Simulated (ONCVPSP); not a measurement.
## Run report: Be, pseudopotential generation

Beryllium (Be, Z = 4), core [He], reference valence 2s2, valence charge 2. Computed at this level: ONCV potential, LDA (Perdew-Zunger), scalar-relativistic, made with ONCVPSP 4.0.1.

Input:
```
# ATOM AND REFERENCE CONFIGURATION
# atsym  z   nc   nv     iexc    psfile
  Be 4.00    1    1        3      upf
#
#   n    l    f
    1    0    2.00
    2    0    2.00
#
# PSEUDOPOTENTIAL AND OPTIMIZATION
# lmax
    2
#
#   l,   rc,      ep,       ncon, nbas, qcut
    0    2.05    0.00    4    8    2.80
    1    2.05    0.05    5    9    3.60
    2    2.00    0.14    4    8    4.60
#
# LOCAL POTENTIAL
# lloc, lpopt,  rc(5),   dvloc0
    4    5    1.80    0.00
#
# VANDERBILT-KLEINMAN-BYLANDER PROJECTORs
# l, nproj, debl
    0    2    2.70
    1    2    1.20
    2    3    2.00
#
# MODEL CORE CHARGE
# icmod, fcfact, rcfact
    1    0.60    0.00
#
# LOG DERIVATIVE ANALYSIS
# epsh1, epsh2, depsh
   -2.00    5.00    0.02
#
# OUTPUT GRID
# rlmax, drl
    6.00    0.01
#
# TEST CONFIGURATIONS
# ncnf
    4
# nvcnf
#   n    l    f
    1
    2    0    1.00
#
    1
    2    0    1.50
#
    2
    2    0    1.00
    2    1    1.00
#
    2
    2    0    0.00
    2    1    1.00
#
```

Launched with:
```bash
oncvpsp.x < Be.dat > Be.out
```

Output (extracts):
```
ONCVPSP  (Optimized Norm-Conservinng Vanderbilt PSeudopotential)
scalar-relativistic version 4.0.1

#   n    l    f        energy (Ha)
    1    0    2.00    -3.8562448E+00
    2    0    2.00    -2.0603218E-01

Reference configufation results
  iterations    22
  all-electron total energy (Ha)   -1.44490277D+01

Begin loop to  construct optimized pseudo wave functions
and semi-local pseudopoentials for all angular momenta

   Wellstate for l =  0  n =  4
     eigenvalue =   2.4940
     asymptotic potential =   2.9940
     half-point radius =  3.5306

Calculating optimized projector #   1

 for l=   0

    Fraction of norm inside rc  0.353511
    Optimizing pswf for qcut=   2.79 a_B^-1,  ecut=   3.90 Ha
    Residual kinetic energy error=  1.71D-03 Ha

    Energy error per electron        Cutoff
         Ha          eV             Ha
         0.01000     0.27211        1.00
         0.00100     0.02721        4.90
         0.00010     0.00272       34.10
         0.00001     0.00027       42.23

Calculating optimized projector #   2

 for l=   0

    Fraction of norm inside rc  0.172122
    Optimizing pswf for qcut=   2.79 a_B^-1,  ecut=   3.90 Ha
    Residual kinetic energy error=  8.24D-02 Ha

    Energy error per electron        Cutoff
         Ha          eV             Ha
         0.01000     0.27211        7.79
         0.00100     0.02721       40.46
         0.00010     0.00272       53.46
         0.00001     0.00027       59.96

WARNING wellstate: moderately localized bound state found for n= 2 l=  1
WARNING scattering state with energy  0.05000000
WARNING will be used for the first projector

   Wellstate for l =  1  n =  3
     eigenvalue =   0.0500
     asymptotic potential =   0.5500
     half-point radius = 23.8745

   Wellstate for l =  1  n =  4
     eigenvalue =   1.2500
     asymptotic potential =   1.7500
     half-point radius =  4.9988

Calculating optimized projector #   1

 for l=   1

    Fraction of norm inside rc  0.064554
    Optimizing pswf for qcut=   3.61 a_B^-1,  ecut=   6.50 Ha
    Residual kinetic energy error=  5.58D-04 Ha

    Energy error per electron        Cutoff
         Ha          eV             Ha
         0.01000     0.27211        2.46
         0.00100     0.02721        5.65
         0.00010     0.00272       18.84
         0.00001     0.00027       55.98

Calculating optimized projector #   2

 for l=   1

    Fraction of norm inside rc  0.153829
    Optimizing pswf for qcut=   3.61 a_B^-1,  ecut=   6.50 Ha
    Residual kinetic energy error=  1.57D-02 Ha

    Energy error per electron        Cutoff
         Ha          eV             Ha
         0.01000     0.27211        7.09
         0.00100     0.02721       10.86
         0.00010     0.00272       30.68
         0.00001     0.00027       56.98

   Wellstate for l =  2  n =  3
     eigenvalue =   0.1400
     asymptotic potential =   0.6400
     half-point radius = 10.8256

   Wellstate for l =  2  n =  4
     eigenvalue =   2.1400
     asymptotic potential =   2.6400
     half-point radius =  3.2739

   Wellstate for l =  2  n =  5
     eigenvalue =   4.1400
     asymptotic potential =   4.6400
     half-point radius =  3.2723

Calculating optimized projector #   1

 for l=   2

    Fraction of norm inside rc  0.010596
    Optimizing pswf for qcut=   4.59 a_B^-1,  ecut=  10.54 Ha
    Residual kinetic energy error=  7.04D-07 Ha

    Energy error per electron        Cutoff
         Ha          eV             Ha
         0.01000     0.27211        0.71
         0.00100     0.02721        1.75
         0.00010     0.00272        3.91
         0.00001     0.00027        6.93

Calculating optimized projector #   2

 for l=   2

    Fraction of norm inside rc  0.332990
    Optimizing pswf for qcut=   4.59 a_B^-1,  ecut=  10.54 Ha
    Residual kinetic energy error=  1.43D-03 Ha

    Energy error per electron        Cutoff
         Ha          eV             Ha
         0.01000     0.27211        5.94
         0.00100     0.02721       11.12
         0.00010     0.00272       20.58
         0.00001     0.00027       61.35

Calculating optimized projector #   3

 for l=   2

    Fraction of norm inside rc  0.192716
    Optimizing pswf for qcut=   4.59 a_B^-1,  ecut=  10.54 Ha
    Residual kinetic energy error=  3.13D-03 Ha

    Energy error per electron        Cutoff
         Ha          eV             Ha
         0.01000     0.27211        9.09
         0.00100     0.02721       15.43
         0.00010     0.00272       27.56
         0.00001     0.00027       86.88

Construct Vanderbilt / Kleinmman-Bylander projectors

B matrix Hermiticity error, ll=   0
   1   2   -5.3069E-05

  Orthonormal projector coefficients  3.4951E+00  9.3162E-01

B matrix Hermiticity error, ll=   1
   1   2    8.3391E-06

  Orthonormal projector coefficients -2.5589E+00 -9.5497E-01

B matrix Hermiticity error, ll=   2
   1   2    9.7689E-06
   1   3   -1.0236E-05
   2   3    7.7008E-05

  Orthonormal projector coefficients -6.5664E+00 -7.6490E-01 -1.7499E-01

Model core correction analysis
  based on d2Exc/dn_idn_j

d2excae - all-electron derivatives

   -1.986147D-02

d2excps - pseudofunction derivatives with no core correction

   -2.251292D-02

rms 2nd derivative error    2.651455E-03

Polynomial model core charge

d2excps - pseudofunction derivatives with core correction

   -1.961709D-02

rms 2nd derivative error    2.443787E-04

Pseudoatom total energy   -1.004212

Diagnostic tests using Vanderbilt-Kleinman-Bylander pseudopotentials
  1 or more projectors used as specified by nproj input data

   l    rcore       rmatch      e in        delta e   norm test  slope test

   0   2.0558137   2.1182327  -0.2060322  -0.0000006   1.0000066   1.0000331
   0   2.0558137   2.1182327   2.4939678   0.0000281   1.0000793   1.0000793

   1   2.0558137   2.1182327   0.0500000   0.0000003   1.0000195   1.0000195
   1   2.0558137   2.1182327   1.2500000   0.0000024   1.0000565   1.0000565

   2   2.0072055   2.0681486   0.1400000  -0.0000007   1.0000264   1.0000264
   2   2.0072055   2.0681486   2.1400000   0.0000011   1.0000755   1.0000755
   2   2.0072055   2.0681486   4.1400000   0.0000400   1.0001197   1.0001197

 Testing for bound ghosts
   n   l    E NL Schr. Eq   E Basis Diag.   E Cutoff

   1   0       -0.206033       -0.198457     61.67

   2   1       -0.077352       -0.058059     93.24

 Testing for highly-localized positive-energy ghosts
       l    <radius>/rc     E Basis Diag.   E Cutoff

Test configuration 0

   n   l     f        eae           eps        diff
   1   0  2.0000   -3.85624477
   2   0  2.0000   -0.20603218   -0.20603280   -6.11D-07

    Total energies and differences
      AE_ref= -1.44490277D+01  AE_tst= -1.44490277D+01  dif=  0.00D+00
      PS_ref= -1.00421209D+00  PS_tst= -1.00421209D+00  dif=  0.00D+00
      PSP excitation error=  0.00D+00

Test configuration 1

   n   l     f        eae           eps        diff
   1   0  2.0000   -4.27809161
   2   0  1.0000   -0.50153526   -0.50163383   -9.86D-05

    Total energies and differences
      AE_ref= -1.44490277D+01  AE_tst= -1.40991827D+01  dif=  3.50D-01
      PS_ref= -1.00421209D+00  PS_tst= -6.54348889D-01  dif=  3.50D-01
      PSP excitation error= -1.82D-05

Test configuration 2

   n   l     f        eae           eps        diff
   1   0  2.0000   -4.05219438
   2   0  1.5000   -0.34786113   -0.34786177   -6.32D-07

    Total energies and differences
      AE_ref= -1.44490277D+01  AE_tst= -1.43111586D+01  dif=  1.38D-01
      PS_ref= -1.00421209D+00  PS_tst= -8.66343060D-01  dif=  1.38D-01
      PSP excitation error=  5.80D-08

Test configuration 3

   n   l     f        eae           eps        diff
   1   0  2.0000   -3.90411624
   2   0  1.0000   -0.22569262   -0.22583679   -1.44D-04
   2   1  1.0000   -0.09570364   -0.09587993   -1.76D-04

    Total energies and differences
      AE_ref= -1.44490277D+01  AE_tst= -1.43196943D+01  dif=  1.29D-01
      PS_ref= -1.00421209D+00  PS_tst= -8.74888496D-01  dif=  1.29D-01
      PSP excitation error=  9.83D-06

Test configuration 4

   n   l     f        eae           eps        diff
   1   0  2.0000   -4.29386892
   2   1  1.0000   -0.36437590   -0.36542614   -1.05D-03

    Total energies and differences
      AE_ref= -1.44490277D+01  AE_tst= -1.39590139D+01  dif=  4.90D-01
      PS_ref= -1.00421209D+00  PS_tst= -5.13583491D-01  dif=  4.91D-01
      PSP excitation error= -6.15D-04
```

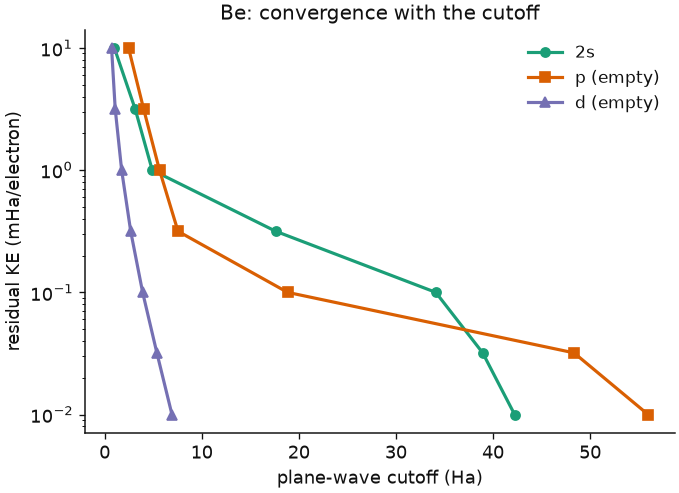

Figure 1. Residual kinetic energy of the pseudo-waves (the first of each channel, and further valence shells) beyond the plane-wave cutoff, as the generator prints it.

- Cutoffs for 1 mHa per electron: p (empty): 5.7 Ha; 2s: 4.9 Ha; d (empty): 1.7 Ha.
- Cutoffs for the occupied states: 4.9 Ha for 1 mHa and 34 Ha for 0.1 mHa per electron. The first is set by 2s.
- Hardest wave at 1 mHa per electron: p (empty), with rc = 2.05 bohr and qcut = 3.6 1/bohr. The optimisation minimises, but can't always remove, the kinetic energy above qcut²/2 = 6.5 Ha, and a larger rc would as a rule soften the wave at some cost in transferability.

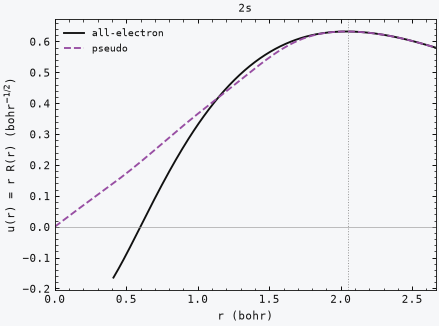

Figure 2. Pseudo-waves (dashed) against the all-electron radial functions (solid). Dotted lines mark the matching radii. The innermost oscillations of some all-electron curves aren't drawn. Pseudo-waves: 2s has no node.

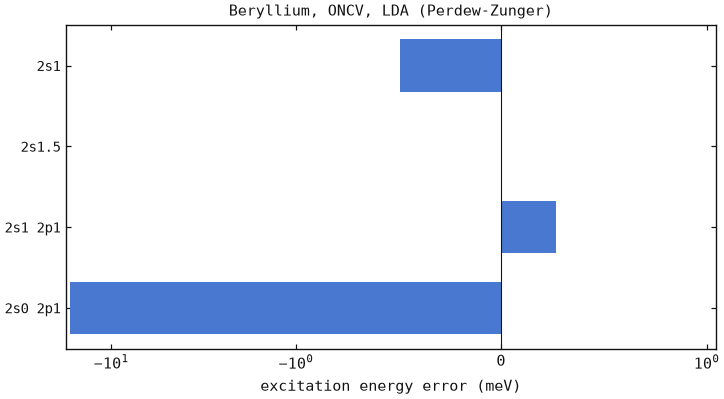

Figure 3. Errors, all-electron minus pseudo, of the energies of valence configurations relative to the unpolarised reference 2s2.

- Worst configuration: 2s0 2p1 (charge +1): the error is -17 meV on an all-electron energy of +13.33 eV relative to the reference, or 0.13 %.
- Errors in meV: 2s1: -0.5; 2s1.5: 0.0; 2s1 2p1: +0.3; 2s0 2p1: -17.
- Configurations within 10 meV and within 50 meV: 3 and 4 of 4.

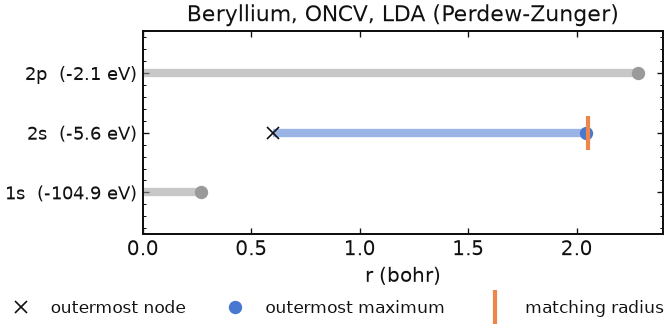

Figure 4. Outer shells of the all-electron reference atom: each bar runs from the outermost node (or the nucleus) to the outermost maximum of u(r); the tick is the radius chosen for the pseudo-wave. Shells without a tick have no pseudo-wave of their own. Levels, nodes and maxima are from ld1.x, scalar-relativistic.

- Radii against the shells: 2s: 2.05 bohr, outside the maximum.

Summary:

- outcome: generated
- cutoffs needed: 4.9 Ha and 34 Ha (the cutoffs at which the residual kinetic energy of the hardest occupied pseudo-wave falls to 1 and 0.1 mHa per electron)
- ghost test: no bound ghost flagged; no localised positive-energy state flagged
- largest excitation error: -17 meV (all-electron minus pseudo) for 2s0 2p1, out of 4 test configurations
- rms error of d²Exc/dni dnj: 2.65 mHa without and 0.24 mHa with the model core
- range over which the phases arctan(r R′/R) at the test radius agree within 0.05 rad (a looser test near the poles than one of phase shifts): s: over the whole range computed; p: over the whole range computed; d: over the whole range computed; f: not judged, local potential alone
- hardware: 1 CPU thread, shared host
- wall time: 2.6 s

Remarks:

Warnings of the program, in the generation or the tests: wellstate: moderately localized bound state found for n= 2 l= 1.
